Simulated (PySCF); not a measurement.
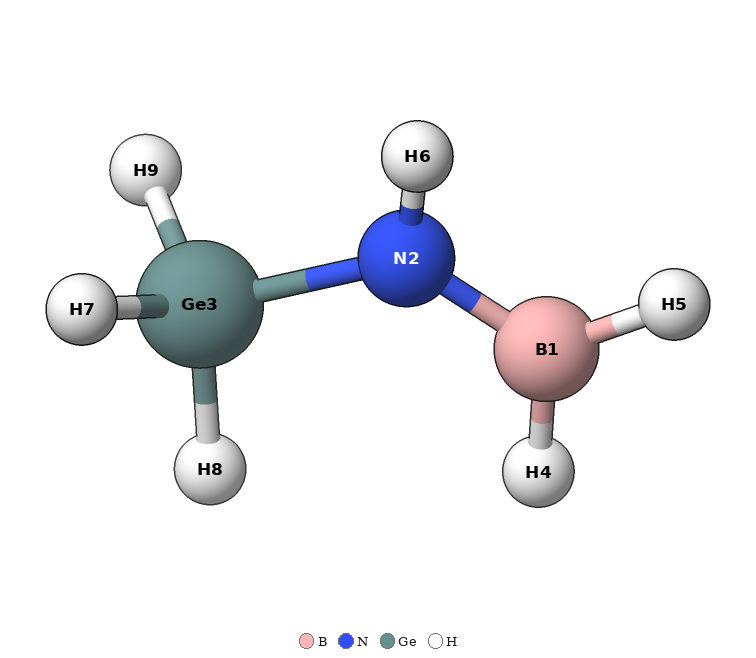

The computed structure is the end point of a PBE0-D3(BJ)/def2-SVP optimisation. No frequency run is at hand to confirm it as a minimum. Method: delta-SCF UKS SCAN, pcX-2 on the ionised atom, pcseg-1 elsewhere, non-relativistic (PySCF 2.14.0).

Give the core-electron binding energies (to vacuum) of B1 1s, N2 1s.

```csv
atom,level,binding energy (eV)
B1,1s,195.4
N2,1s,404.5
```

The PySCF run behind this (9 atoms in its input) took 6.2 s of wall time on one thread of Arm Neoverse V1, with a peak memory of 0.45 GiB. The host was shared with other jobs, which can slow a run.
